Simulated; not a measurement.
**Run report: MoHSe2, geometry relaxation (part 1 of 3)**

MoHSe2 (slab, 4 atoms in the cell), computed with DFT PBE+D3(BJ), scalar-relativistic, plane waves, PAW, PAW set soft_1, spin-polarised.

The input holds or restrains some coordinates. Forces given for the steps count only the free coordinates.

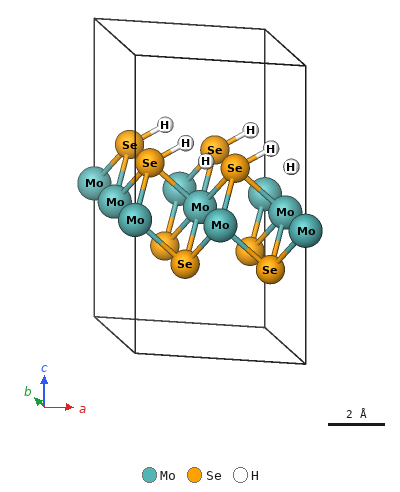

Fig. 1: The starting structure (ball-and-stick view of the 2 × 2 repeat of the cell, with the vacuum cut short, seen slightly off an axis). An atom can appear more than once, as a periodic image.

Input
```yaml
crystal:
  lattice:
    - [3.2339994114, 0.0, 0.0]
    - [-1.6169997057, 2.8007256461, 0.0]
    - [0.0, 0.0, 18.9720233269]
  atoms:
    - { symbol: Mo, position: [0.0, 0.0, 0.302340534] }
    - { symbol: Se, position: [0.3333333333, 0.6666666667, 0.3938443042] }
    - { symbol: Se, position: [0.6666666667, 0.3333333333, 0.2108367637] }
    - { symbol: H, position: [0.8333333333, 1.0, 0.4257256645], spin: 1.0 }
basis:
  ecutwfc: 420
kpoints:
  mp_grid: { grid: [9, 9, 1] }
hamiltonian:
  xc: pbe
  pseudopotentials: { kind: paw, paw: { folder: soft_1 } }
  dispersion: d3bj
scf:
  occupations: { method: gaussian, width: 0.1 }
output:
  forces: true
  eigenvalues: true
  populations: true
magnetization:
  spin_polarized: true
relax:
  adjacent_minimum: "off"
  f_tol: 0.025
  max_steps: 16
  constraints: [{ sites: [0, 1, 2] }, { sites: [3], fix: xy }]
efield:
  axis: 3
  dipole_correction: true
  ramp_width: 0.04
```

Run on 1 thread of Arm Neoverse N1, 98 GiB of memory available, shared host.

Run as:
```bash
dft run input.yaml --threads 1 --pin off --max-ram 3072MiB --backend cpu --events-out ev --progress --plain --runs-dir out
```

Log
```
Engine: dft, aarch64-unknown-linux-gnu
Pseudopotentials: kind: paw
Pseudopotential: Mo, paw, valence charge 14, recommended cutoff 420 eV (normal), [file]
Pseudopotential: Se, paw, valence charge 16, recommended cutoff 420 eV (normal), [file]
Pseudopotential: H, paw, valence charge 1, recommended cutoff 420 eV (normal), [file]
Functional definition: PBE
  parameter kappa = 0.804
  parameter beta = 0.06672455060314922
  exchange = pbe_x(kappa = kappa, mu = beta*pi^2/3)
  correlation = pbe_c(beta = beta)
Crystal: 4 atoms, lattice volume = 171.840 Å³
Basis set: ecut = 420 eV, 3435 PW (Γ), exchange–correlation on 48×48×256 points (8 copies of the dense FFT grid, shifted against one another)
Bands: 29, of which v1, the nominal top of the filled ones, is band 24 counted from 1 (23 counted from 0)
Symmetry: 1 space group operations
k-points: 41 of 81 (time reversal used)
Non-local potential: Mo, projectors of the file, l = 0: 3, l = 1: 2, l = 2: 2, l = 3: 1
Non-local potential: Se, projectors of the file, l = 0: 2, l = 1: 2, l = 2: 3, l = 3: 1
Non-local potential: H, projectors of the file, l = 0: 2, l = 1: 1
PAW form: soft (Blöchl's): semilocal exchange-correlation on the pseudo side does not see the compensation charge
PAW one-centre angular grid: Mo, 590 points (default); XC on 64 Gauss nodes
PAW one-centre angular grid: Se, 590 points (default); XC on 64 Gauss nodes
PAW one-centre angular grid: H, 110 points (default); XC on 64 Gauss nodes
Initial density: superposition of atomic densities (neutral atoms: chi_scale 0, normalization atom)
Starting moments: Σ|m| = 1 μB on 1 of 4 sites
Initial wavefunctions: pseudopotential atomic-orbital guess
Functional: x = pbe(κ = 0.804, μ = 0.2195149727645171), c = pbe(β = 0.06672455060314922)
SCF iter   1: F=—  HF=-15911.043190 eV  |F-HF|=—  |Δ(HF+E_count)|=         —  Δρ=2.30e-2 (↑2.08e-2 ↓2.30e-2)  dr2=3.89e0  dr2_m=2.03e-1  M=0.115 μB ∫|m|=0.367 μB  β_m=0.30  ethr=3.10e-3  p=-0.000 e·Å  D=-4.28e-6 V/Å  ΔV_dip=0.00 eV  dr2_dipole=2.21e-1  V_vac-E_F(+/−)=5.11/5.11 eV  ⟨swp⟩=8.9  Hψ=11909  notcnv=0
efield: sawtooth ramp at fractional position 0.7983 (placed from the atoms, in the widest stretch of the axis that holds none; the zero of the levels goes with the place), width 0.0400; the density the first Hamiltonian is built on has a dipole p = -0.000 e·Å; the dipole correction subtracts the counter field D = -4.28e-6 V/Å, which shifts the + side's vacuum level by +0.00 eV against the − side's; the planar-averaged density in the ramp window peaks in size at 5.8e-6 e/Å³
preconditioner: auto → LDOS  [metal: Δε(μ)=0.053 eV  Ē_g=9.320 eV  σ=0.100 eV  W_gap=0.29  n_scr=12 (ndim 8)  ℏωp=12.3 eV  f_vac=0.621  D(μ)=1.23/eV (n_scr^D=6)]
spin=Collinear: LDOS preconditioning applied to the charge; magnetization (m = ρ↑ − ρ↓) channel mixes plain (no charge-response kernel on spin).
SCF iter   2: F=—  HF=-15910.676155 eV  |F-HF|=—  |Δ(HF+E_count)|=   3.67e-1  Δρ=1.57e-2 (↑1.22e-2 ↓1.57e-2)  dr2=8.80e-1  dr2_m=1.37e-1  M=0.101 μB ∫|m|=0.298 μB  β_m=0.30  ethr=3.10e-3  p=0.025 e·Å  D=2.67e-2 V/Å  ΔV_dip=-0.51 eV  dr2_dipole=1.01e-2  V_vac-E_F(+/−)=4.59/5.09 eV  ⟨swp⟩=2.5  Hψ=4039  notcnv=0  defer=74  κ⁻¹=1.0e0(r=1)
SCF iter   3: F=—  HF=-15910.631815 eV  |F-HF|=—  |Δ(HF+E_count)|=   4.43e-2  Δρ=1.04e-2 (↑7.09e-3 ↓1.04e-2)  dr2=1.21e-1  dr2_m=8.85e-2  M=0.093 μB ∫|m|=0.248 μB  β_m=0.30  ethr=1.87e-3  p=0.037 e·Å  D=3.85e-2 V/Å  ΔV_dip=-0.73 eV  dr2_dipole=1.77e-3  V_vac-E_F(+/−)=4.11/4.84 eV  ⟨swp⟩=2.5  Hψ=3436  notcnv=0  defer=74  κ⁻¹=2.5e-2(r=2)
SCF iter   4: F=—  HF=-15910.696023 eV  |F-HF|=—  |Δ(HF+E_count)|=   6.42e-2  Δρ=6.96e-3 (↑5.37e-3 ↓6.96e-3)  dr2=1.19e-2  dr2_m=5.66e-2  M=0.084 μB ∫|m|=0.206 μB  β_m=0.30  ethr=2.58e-4  p=0.042 e·Å  D=4.37e-2 V/Å  ΔV_dip=-0.83 eV  dr2_dipole=8.97e-5  V_vac-E_F(+/−)=3.82/4.65 eV  ⟨swp⟩=2.2  Hψ=3858  notcnv=0  defer=72  κ⁻¹=1.3e-3(r=3)
SCF iter   5: F=—  HF=-15910.743613 eV  |F-HF|=—  |Δ(HF+E_count)|=   4.76e-2  Δρ=5.04e-3 (↑4.54e-3 ↓5.04e-3)  dr2=3.39e-3  dr2_m=3.56e-2  M=0.075 μB ∫|m|=0.175 μB  β_m=0.30  ethr=2.54e-5  p=0.049 e·Å  D=5.17e-2 V/Å  ΔV_dip=-0.98 eV  dr2_dipole=5.71e-4  V_vac-E_F(+/−)=3.71/4.69 eV  ⟨swp⟩=2.1  Hψ=3454  notcnv=0  defer=71  κ⁻¹=3.2e-4(r=4)
SCF iter   6: F=—  HF=-15910.771016 eV  |F-HF|=—  |Δ(HF+E_count)|=   2.74e-2  Δρ=4.01e-3 (↑3.53e-3 ↓4.01e-3)  dr2=1.38e-3  dr2_m=2.22e-2  M=0.066 μB ∫|m|=0.149 μB  β_m=0.30  ethr=7.22e-6  p=0.047 e·Å  D=4.93e-2 V/Å  ΔV_dip=-0.93 eV  dr2_dipole=3.52e-5  V_vac-E_F(+/−)=3.71/4.65 eV  ⟨swp⟩=2.6  Hψ=3355  notcnv=0  defer=70  κ⁻¹=1.2e-4(r=5)
SCF iter   7: F=—  HF=-15910.787731 eV  |F-HF|=—  |Δ(HF+E_count)|=   1.67e-2  Δρ=3.12e-3 (↑2.85e-3 ↓3.12e-3)  dr2=5.82e-4  dr2_m=1.40e-2  M=0.058 μB ∫|m|=0.127 μB  β_m=0.30  ethr=2.93e-6  p=0.047 e·Å  D=4.96e-2 V/Å  ΔV_dip=-0.94 eV  dr2_dipole=1.50e-5  V_vac-E_F(+/−)=3.71/4.65 eV  ⟨swp⟩=2.8  Hψ=3266  notcnv=0  defer=70  κ⁻¹=9.9e-6(r=6)
SCF iter   8: F=—  HF=-15910.797981 eV  |F-HF|=—  |Δ(HF+E_count)|=   1.03e-2  Δρ=2.41e-3 (↑2.33e-3 ↓2.41e-3)  dr2=2.67e-5  dr2_m=8.87e-3  M=0.050 μB ∫|m|=0.109 μB  β_m=0.46  ethr=1.24e-6  p=0.047 e·Å  D=4.99e-2 V/Å  ΔV_dip=-0.95 eV  dr2_dipole=4.13e-9  V_vac-E_F(+/−)=3.71/4.66 eV  ⟨swp⟩=2.9  Hψ=3467  notcnv=0  defer=70
Mixer restart at iter 8: flushing history
spin-set hold released at iteration 8 (site moments contracting): the magnetisation degrees of freedom join the quasi-Newton model from the next iteration; the mixer history was flushed
SCF iter   9: F=—  HF=-15910.807073 eV  |F-HF|=—  |Δ(HF+E_count)|=   9.09e-3  Δρ=1.68e-3 (↑1.58e-3 ↓1.68e-3)  dr2=2.99e-5  dr2_m=4.18e-3  M=0.040 μB ∫|m|=0.084 μB  β_m=0.63  ethr=3.32e-8  p=0.047 e·Å  D=5.00e-2 V/Å  ΔV_dip=-0.95 eV  dr2_dipole=2.99e-6  V_vac-E_F(+/−)=3.71/4.66 eV  ⟨swp⟩=15.7  Hψ=14143  notcnv=0
density mixer auto → msr1: a metal under ldos (density of states about μ 1.06 of a free-electron gas's, 12 screened modes)
SCF iter  10: F=—  HF=-15910.815580 eV  |F-HF|=—  |Δ(HF+E_count)|=   8.51e-3  Δρ=2.88e-4 (↑2.88e-4 ↓2.19e-4)  dr2=1.47e-4  dr2_m=9.61e-5  M=0.011 μB ∫|m|=0.023 μB  β_m=0.81  ethr=5.69e-8  p=0.047 e·Å  D=4.93e-2 V/Å  ΔV_dip=-0.94 eV  dr2_dipole=2.66e-5  V_vac-E_F(+/−)=3.71/4.64 eV  ⟨swp⟩=5.2  Hψ=6723  notcnv=0  defer=3
SCF iter  11: F=—  HF=-15910.815778 eV  |F-HF|=—  |Δ(HF+E_count)|=   1.98e-4  Δρ=2.04e-4 (↑1.20e-4 ↓2.04e-4)  dr2=3.60e-4  dr2_m=3.16e-5  M=0.007 μB ∫|m|=0.014 μB  β_m=0.82  ethr=5.69e-8  p=0.048 e·Å  D=5.06e-2 V/Å  ΔV_dip=-0.96 eV  dr2_dipole=7.87e-5  V_vac-E_F(+/−)=3.71/4.67 eV  ⟨swp⟩=3.3  Hψ=4816  notcnv=0  defer=5
SCF iter  12: F=—  HF=-15910.815802 eV  |F-HF|=—  |Δ(HF+E_count)|=   2.39e-5  Δρ=5.70e-5 (↑5.70e-5 ↓5.67e-5)  dr2=1.50e-5  dr2_m=4.42e-6  M=0.003 μB ∫|m|=0.005 μB  β_m=0.88  ethr=3.32e-8  p=0.047 e·Å  D=4.97e-2 V/Å  ΔV_dip=-0.94 eV  dr2_dipole=2.71e-6  V_vac-E_F(+/−)=3.71/4.65 eV  ⟨swp⟩=8.3  Hψ=11808  notcnv=0
SCF iter  13: F=—  HF=-15910.815808 eV  |F-HF|=—  |Δ(HF+E_count)|=   5.64e-6  Δρ=3.01e-5 (↑3.01e-5 ↓1.84e-5)  dr2=2.59e-6  dr2_m=6.77e-7  M=0.001 μB ∫|m|=0.002 μB  β_m=0.86  ethr=3.18e-8  p=0.047 e·Å  D=4.98e-2 V/Å  ΔV_dip=-0.94 eV  dr2_dipole=2.55e-9  V_vac-E_F(+/−)=3.71/4.65 eV  ⟨swp⟩=7.8  Hψ=9659  notcnv=0
SCF iter  14: F=—  HF=-15910.815808 eV  |F-HF|=—  |Δ(HF+E_count)|=   5.13e-7  Δρ=9.83e-6 (↑7.07e-6 ↓9.83e-6)  dr2=2.26e-7  dr2_m=9.52e-8  M=0.000 μB ∫|m|=0.001 μB  β_m=0.88  ethr=5.50e-9  p=0.047 e·Å  D=4.98e-2 V/Å  ΔV_dip=-0.95 eV  dr2_dipole=1.18e-8  V_vac-E_F(+/−)=3.71/4.65 eV  ⟨swp⟩=6.1  Hψ=8796  notcnv=0
SCF iter  15: F=-15910.815808 eV  HF=-15910.815808 eV  |F-HF|=1.15e-8  |Δ(HF+E_count)|=   1.42e-7  Δρ=2.68e-6 (↑2.19e-6 ↓2.68e-6)  dr2=2.79e-8  dr2_m=5.91e-9  M=0.000 μB ∫|m|=0.000 μB  ethr=4.82e-10  p=0.047 e·Å  D=4.98e-2 V/Å  ΔV_dip=-0.94 eV  dr2_dipole=4.12e-11  V_vac-E_F(+/−)=3.71/4.65 eV  ⟨swp⟩=4.7  Hψ=7405  notcnv=0
WARN: the starting moments were not kept: the SCF closed with an absolute magnetisation of 1.5e-4 μB, where they sum to 1 μB in size (1 site). That is at most 0.1 of that sum. Measured as dr2_m measures the in/out step, that magnetisation stands 3.4e-9 eV from none, at or under the dr2_threshold of 1.6e-5 eV: it is no larger than a step whose dr2_m would equal this threshold. The system may hold no moment; this SCF shows only that its start led to no more than that. To try another start: raise the starting moments (crystal.atoms[].spin, magnetization.per_species, magnetization.initial_magnetization, or on a non-collinear deck that types none of these the spinor_matrix: blocks that start its atoms; where the total moment is fixed, keep their sum and leave initial_magnetization as it is; typed ones take the place of any that the run laid by itself, positive ones on a crystal's lanthanoids without a Hubbard term where scf.initial_density.shell_occupations: [] is typed) or, if the notice of its spin-set hold's release reads "site moments contracting" or "site moments show no strong build", lengthen the hold (scf.mixing.spin_hold: { on: { confirm: 4 } }). Each may lead to a state that holds a moment. A second SCF, from the converged charge density, with the starting moments and any scf.initial_density.shell_occupations laid on it anew, would have followed, and was not run: the deck does not ask for one (magnetization.retry_lost_moments is false, the default). To let it run, set magnetization.retry_lost_moments: true and run the deck again, where that key's refused combinations let it; where memory then withholds it, that run's warning says so.
SCF 1 converged in 15 iterations: F = -15910.815808 eV  dr2 = 2.79e-8
  greatest PAW one-centre occupation: 1.000 electrons in one spin orbital (limit 2), on the Se atom at site 1 (counted from 0), in its partial waves of l = 2
relax step   1: F+E_penalty+E_count = -15910.81580844 eV  Δ(F+E_penalty+E_count) = +0.000e0 eV  max|allowed force component| = 2.432e-1 eV/Å  Δτ_max = 0.0000 Å  (15 SCF iters, dr2 threshold 1.56e-5 eV, accepted)
Initial density: handed on by an earlier stage of this run
Starting moments: Σ|m| = 1 μB on 1 of 4 sites; this step starts from the density that it was given
Initial wavefunctions: those handed on with the density
iter 1 solved again at ethr=4.67e-6 eV; its pass at ethr=3.10e-3 eV (dr2=2.19e-3 eV) is discarded
SCF iter   1: F=—  HF=-15910.812843 eV  |F-HF|=—  |Δ(HF+E_count)|=         —  Δρ=2.31e-3 (↑1.36e-3 ↓2.31e-3)  dr2=2.26e-3  dr2_m=4.80e-3  M=0.015 μB ∫|m|=0.034 μB  β_m=0.30  ethr=4.67e-6  p=0.047 e·Å  D=4.98e-2 V/Å  ΔV_dip=-0.94 eV  dr2_dipole=1.81e-4  V_vac-E_F(+/−)=3.76/4.70 eV  ⟨swp⟩=2.2  Hψ=8076  notcnv=0  defer=69
efield: sawtooth ramp at fractional position 0.7983 (handed on by an earlier solve), width 0.0400; the density the first Hamiltonian is built on has a dipole p = 0.047 e·Å; the dipole correction subtracts the counter field D = 4.98e-2 V/Å, which shifts the + side's vacuum level by -0.94 eV against the − side's; the planar-averaged density in the ramp window peaks in size at 7.6e-6 e/Å³
preconditioner: auto → LDOS  [metal: Δε(μ)=0.031 eV  Ē_g=8.706 eV  σ=0.100 eV  W_gap=0.17  n_scr=12 (ndim 8)  ℏωp=12.3 eV  f_vac=0.628  D(μ)=1.05/eV (n_scr^D=6)]
spin=Collinear: LDOS preconditioning applied to the charge; magnetization (m = ρ↑ − ρ↓) channel mixes plain (no charge-response kernel on spin).
SCF iter   2: F=—  HF=-15910.819007 eV  |F-HF|=—  |Δ(HF+E_count)|=   6.16e-3  Δρ=1.69e-3 (↑1.02e-3 ↓1.69e-3)  dr2=1.05e-3  dr2_m=2.67e-3  M=0.013 μB ∫|m|=0.028 μB  β_m=0.65  ethr=4.67e-6  p=0.047 e·Å  D=4.91e-2 V/Å  ΔV_dip=-0.93 eV  dr2_dipole=3.50e-5  V_vac-E_F(+/−)=3.76/4.69 eV  ⟨swp⟩=2.0  Hψ=3045  notcnv=0  defer=69
density mixer auto → msr1: a metal under ldos (density of states about μ 1.06 of a free-electron gas's, 12 screened modes)
SCF iter   3: F=—  HF=-15910.826890 eV  |F-HF|=—  |Δ(HF+E_count)|=   7.88e-3  Δρ=3.26e-4 (↑2.58e-4 ↓3.26e-4)  dr2=2.29e-3  dr2_m=5.77e-5  M=0.006 μB ∫|m|=0.011 μB  β_m=0.53  ethr=2.23e-6  p=0.048 e·Å  D=5.09e-2 V/Å  ΔV_dip=-0.97 eV  dr2_dipole=5.25e-4  V_vac-E_F(+/−)=3.76/4.73 eV  ⟨swp⟩=2.9  Hψ=3660  notcnv=0  defer=69
SCF iter   4: F=—  HF=-15910.826808 eV  |F-HF|=—  |Δ(HF+E_count)|=   8.26e-5  Δρ=1.23e-4 (↑1.23e-4 ↓1.17e-4)  dr2=2.04e-5  dr2_m=1.85e-5  M=0.005 μB ∫|m|=0.009 μB  β_m=0.71  ethr=2.23e-6  p=0.046 e·Å  D=4.89e-2 V/Å  ΔV_dip=-0.93 eV  dr2_dipole=8.32e-8  V_vac-E_F(+/−)=3.76/4.69 eV  ⟨swp⟩=2.0  Hψ=2933  notcnv=0  defer=69
SCF iter   5: F=—  HF=-15910.826866 eV  |F-HF|=—  |Δ(HF+E_count)|=   5.80e-5  Δρ=5.58e-5 (↑4.46e-5 ↓5.58e-5)  dr2=2.16e-6  dr2_m=3.71e-6  M=0.002 μB ∫|m|=0.005 μB  β_m=0.85  ethr=7.86e-9  p=0.047 e·Å  D=4.91e-2 V/Å  ΔV_dip=-0.93 eV  dr2_dipole=2.95e-7  V_vac-E_F(+/−)=3.76/4.69 eV  ⟨swp⟩=9.6  Hψ=12650  notcnv=0
iter 6 did not close the SCF: its close was put off for a magnetic moment that had not settled (scf_convergence_deferred on its scf_iter line)
SCF iter   6: F=-15910.826875 eV  HF=-15910.826875 eV  |F-HF|=3.17e-7  |Δ(HF+E_count)|=   9.49e-6  Δρ=1.93e-5 (↑1.79e-5 ↓1.93e-5)  dr2=2.22e-7  dr2_m=5.12e-7  M=0.001 μB ∫|m|=0.002 μB  β_m=0.93  ethr=4.60e-9  p=0.047 e·Å  D=4.91e-2 V/Å  ΔV_dip=-0.93 eV  dr2_dipole=5.33e-11  V_vac-E_F(+/−)=3.76/4.69 eV  ⟨swp⟩=8.3  Hψ=10036  notcnv=0
iter 7 did not close the SCF: its close was put off for a magnetic moment that had not settled (scf_convergence_deferred on its scf_iter line)
SCF iter   7: F=-15910.826876 eV  HF=-15910.826876 eV  |F-HF|=2.06e-7  |Δ(HF+E_count)|=   9.36e-7  Δρ=6.76e-6 (↑6.76e-6 ↓6.10e-6)  dr2=2.52e-7  dr2_m=3.83e-8  M=0.000 μB ∫|m|=0.000 μB  β_m=0.85  ethr=4.73e-10  p=0.047 e·Å  D=4.90e-2 V/Å  ΔV_dip=-0.93 eV  dr2_dipole=6.10e-9  V_vac-E_F(+/−)=3.76/4.69 eV  ⟨swp⟩=3.4  Hψ=8795  notcnv=0
iter 8 did not close the SCF: its close was put off for a magnetic moment that had not settled (scf_convergence_deferred on its scf_iter line)
SCF iter   8: F=-15910.826876 eV  HF=-15910.826876 eV  |F-HF|=7.73e-9  |Δ(HF+E_count)|=   6.69e-9  Δρ=2.68e-6 (↑1.85e-6 ↓2.68e-6)  dr2=2.61e-8  dr2_m=6.23e-9  M=0.000 μB ∫|m|=0.000 μB  β_m=0.87  ethr=4.73e-10  p=0.047 e·Å  D=4.90e-2 V/Å  ΔV_dip=-0.93 eV  dr2_dipole=1.62e-9  V_vac-E_F(+/−)=3.76/4.69 eV  ⟨swp⟩=2.7  Hψ=7761  notcnv=0
SCF iter   9: F=-15910.826876 eV  HF=-15910.826876 eV  |F-HF|=1.51e-9  |Δ(HF+E_count)|=   1.47e-8  Δρ=8.84e-7 (↑8.84e-7 ↓8.43e-7)  dr2=3.52e-9  dr2_m=8.34e-10  M=0.000 μB ∫|m|=0.000 μB  ethr=5.56e-11  p=0.047 e·Å  D=4.90e-2 V/Å  ΔV_dip=-0.93 eV  dr2_dipole=8.11e-10  V_vac-E_F(+/−)=3.76/4.69 eV  ⟨swp⟩=1.6  Hψ=6252  notcnv=0
the starting moments were not kept: the SCF closed with an absolute magnetisation of 5.4e-5 μB, where they sum to 1 μB in size (1 site). That is at most 0.1 of that sum. Measured as dr2_m measures the in/out step, that magnetisation stands 4.5e-10 eV from none, at or under the dr2_threshold of 3.7e-6 eV: it is no larger than a step whose dr2_m would equal this threshold.
SCF 2 converged in 9 iterations: F = -15910.826876 eV  dr2 = 3.52e-9
relax step   2: F+E_penalty+E_count = -15910.82687594 eV  Δ(F+E_penalty+E_count) = -1.107e-2 eV  max|allowed force component| = 1.562e-1 eV/Å  Δτ_max = 0.0552 Å  (9 SCF iters, dr2 threshold 3.70e-6 eV, accepted)
```

Timing: the PBE+D3(BJ) relaxation behind this (4 atoms in its input) needed 6.1 min (wall time) on one thread of Arm Neoverse N1. The machine was shared, and the program was a development build.
